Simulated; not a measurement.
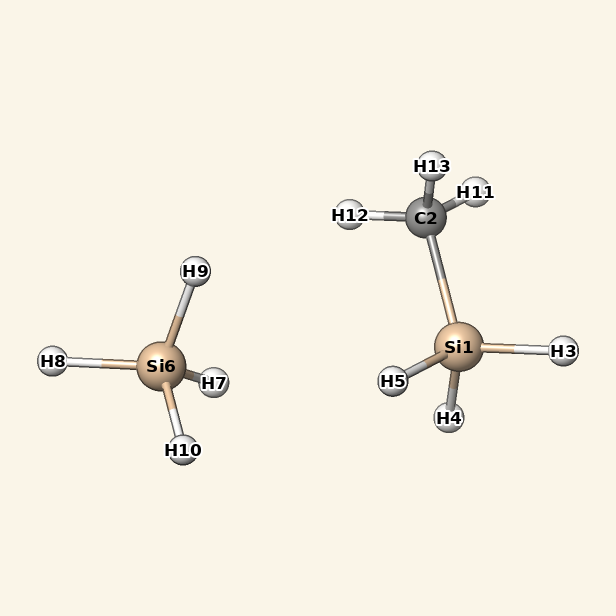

Numbered structure. Computed geometry: PBE0-D4/def2-TZVP optimisation.

Which atoms are bonded, and how long are the bonds?

```csv
bond,length (Å)
Si1–C2,1.870
Si1–H3,1.488
Si1–H4,1.488
Si1–H5,1.489
C2–H11,1.092
C2–H12,1.092
C2–H13,1.092
Si6–H7,1.486
Si6–H8,1.485
Si6–H9,1.485
Si6–H10,1.484
```

Time and hardware: a run of the PBE0-D4/def2-TZVP calculation behind this (13 atoms in its input) took 52 s of wall time on 4 threads of Arm Neoverse V1. The host was shared, and the program was a development build.
